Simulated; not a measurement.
# Calculations on AlH4O2Cl

## 1. Relaxation

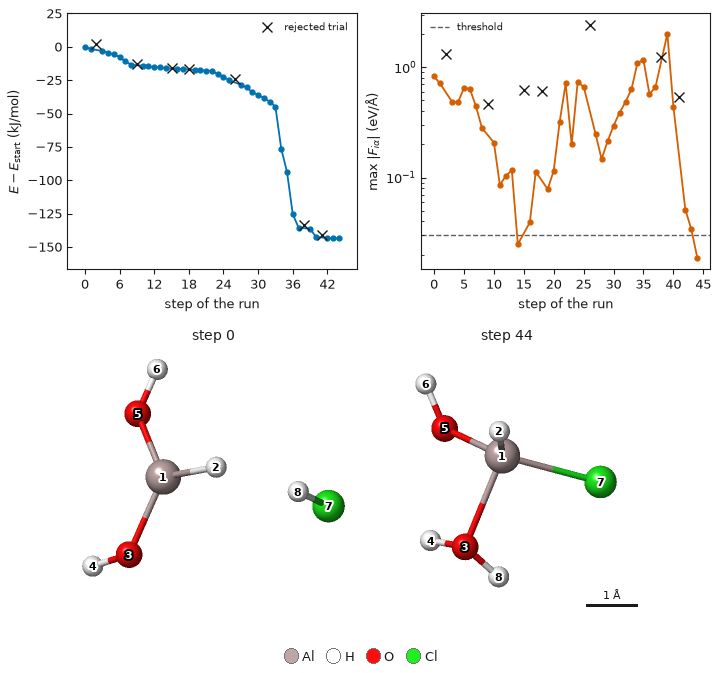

First and last geometry of a relaxation of AlH4O2Cl, with the history of the run. The picture is a ball-and-stick view, seen at a tilt.

The run was meant to prepare an end point of a later path (reaction) calculation, from a guessed geometry; whether the relaxed structure still is that end point isn't judged here.

Level of theory: RKS r2SCAN/def2-mTZVP.

Input
```yaml
crystal:
  periodic: [false, false, false]
  atoms:
    - { symbol: Al, position_ang: [0.049958, -0.396729, 0.050046] }
    - { symbol: H, position_ang: [-0.049934, -0.227302, 1.604726] }
    - { symbol: O, position_ang: [1.616841, -0.519809, -0.575936] }
    - { symbol: H, position_ang: [1.819088, -0.719649, -1.496435] }
    - { symbol: O, position_ang: [-1.307578, -0.534426, -0.961884] }
    - { symbol: H, position_ang: [-2.211842, -0.433378, -0.645926] }
    - { symbol: Cl, position_ang: [-0.004452, 2.801982, 1.279751] }
    - { symbol: H, position_ang: [0.037918, 1.611111, 1.897256] }
basis:
  gaussian: { orbitals: def2-mTZVP }
hamiltonian:
  xc: r2scan
relax:
  f_tol: 0.03
  max_steps: 50
```

Command:
```bash
dft run input.yaml --threads 4 --pin off --max-ram 5120MiB --backend cpu --events-out ev --progress --plain --runs-dir out
```

Read the history and describe the run.

It converged. The largest move after the best rigid fit is that of H8, 2.63 Å. By element the largest moves are H 2.63 Å, Al 1.02 Å, O 0.87 Å, Cl 0.66 Å. Near-neighbour distances that change, for instance: O3–H8 3.626 → 0.973 Å, Cl7–H8 1.342 → 2.774 Å, Al1–Cl7 3.427 → 2.151 Å, Al1–O3 1.692 → 1.966 Å. New bonds form, among them: Al1–Cl7 (3.43 → 2.15 Å), O3–H8 (3.63 → 0.97 Å). Bonds break, among them: Cl7–H8 (1.34 → 2.77 Å). Bond angles that change, for instance: O3–Al1–O5 120.9° → 88.9°, Al1–O3–H4 124.3° → 101.9°, H2–Al1–O3 115.7° → 110.5°. After 37 accepted moves (44 points after the start) the energy has fallen by 143.6 kJ/mol. The largest force component goes from 0.83 to 0.019 eV/Å. The line search rejected the trial steps at points 2, 9, 15, 18, 26, 38, 41 of the run, counted from 0. The forces were under the threshold at step 14 (counted from 0), but the run went on from there.

## 2. Relaxation

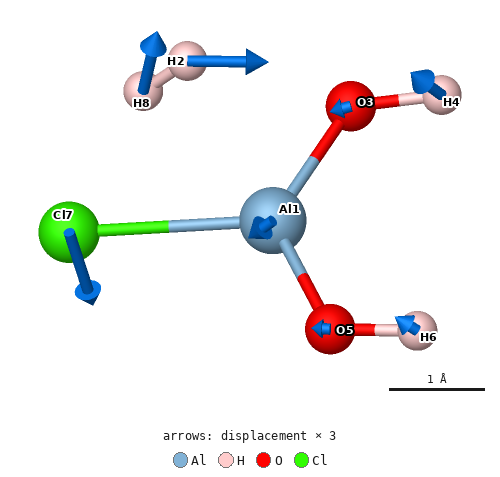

This is a relaxation of AlH$_{4}$O$_{2}$Cl. The starting structure is drawn; blue arrows show the displacements, magnified 3 times. The two geometries are superimposed by the best rigid fit.

Style: ball-and-stick. Shown from a free direction.

The run was meant to prepare an end point of a later path (reaction) calculation, from a guessed geometry; whether the relaxed structure still is that end point isn't judged here.

Method: RKS r2SCAN/def2-mTZVP.

The input:
```yaml
crystal:
  periodic: [false, false, false]
  atoms:
    - { symbol: Al, position_ang: [-0.000953, 0.562746, -0.373482] }
    - { symbol: H, position_ang: [0.022893, -0.038516, 2.320404] }
    - { symbol: O, position_ang: [1.489462, -0.157351, -0.698922] }
    - { symbol: H, position_ang: [1.586431, -1.01948, -1.116081] }
    - { symbol: O, position_ang: [-1.556831, -0.050353, -0.605502] }
    - { symbol: H, position_ang: [-1.730783, -0.948404, -0.906103] }
    - { symbol: Cl, position_ang: [0.100522, 2.594046, 0.42434] }
    - { symbol: H, position_ang: [0.039259, 0.639113, 2.106946] }
basis:
  gaussian: { orbitals: def2-mTZVP }
hamiltonian:
  xc: r2scan
relax:
  f_tol: 0.03
  max_steps: 50
```

Launched with:
```bash
dft run input.yaml --threads 4 --pin off --max-ram 5120MiB --backend cpu --events-out ev --progress --plain --runs-dir out
```

> Describe the change and its energy.

The energy falls by 3.53 kcal/mol in 8 geometry steps. Largest force component: 1.4 eV/Å at the start, 0.029 eV/Å at the end. The forces were under the threshold at step 6 (counted from 0), but the run went on from there. Cl7 moves most after the best rigid fit: 0.38 Å. By element the largest moves are Cl 0.38 Å, H 0.29 Å, Al 0.13 Å, O 0.08 Å. Some distances before and after: Al1–Cl7 2.185 → 2.087 Å, H2–H8 0.711 → 0.746 Å, Al1–O3 1.687 → 1.692 Å. Among the angles between lasting bonds that change: O3–Al1–O5 129.2° → 126.9°. Cost: 15 s on 4 threads of Arm Neoverse V2, on a shared host, peak memory 0.17 GiB.

Limits of the set-up: the start holds two separate molecules, 2.5 Å apart at their closest, whose relative position is a soft coordinate and is computed without a dispersion correction.

## 3. Path

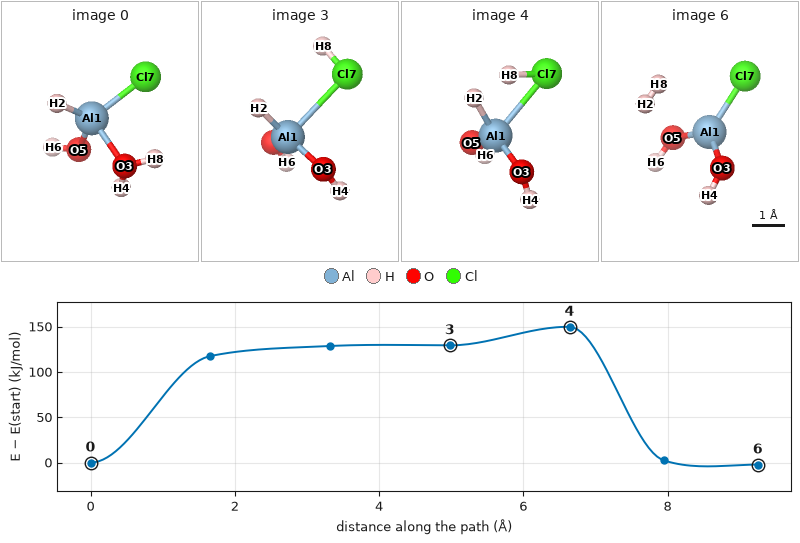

A nudged-elastic-band calculation for AlH4O2Cl. Images are numbered from 0 (start) to 6 (end). A ball-and-stick model, seen from a free direction.

All numbers below come from RKS r2SCAN/def2-mTZVP. Settings: 5 movable images; climbing image; force threshold 0.03 eV/Å; iteration limit 60; starting path through a guess of the saddle point.

**Describe the mechanism and the energy profile.**

Forward barrier 149.7 kJ/mol, backward barrier 151.9 kJ/mol, with image 4 at the top; the reaction energy is −2.2 kJ/mol. Breaking: Al1–H2 (1.58 → 1.63 at the top → 2.74 Å), O3–H8 (0.97 → 3.12 at the top → 3.35 Å). Forming: H2–H8 (3.55 → 1.38 at the top → 0.75 Å). The band is converged. At the top, the vibrational analysis gives one imaginary mode (370i cm⁻¹), as a transition state must have.

Cost: 6.7 min on 4 threads of Arm Neoverse V2, on a shared host, peak memory 0.17 GiB.
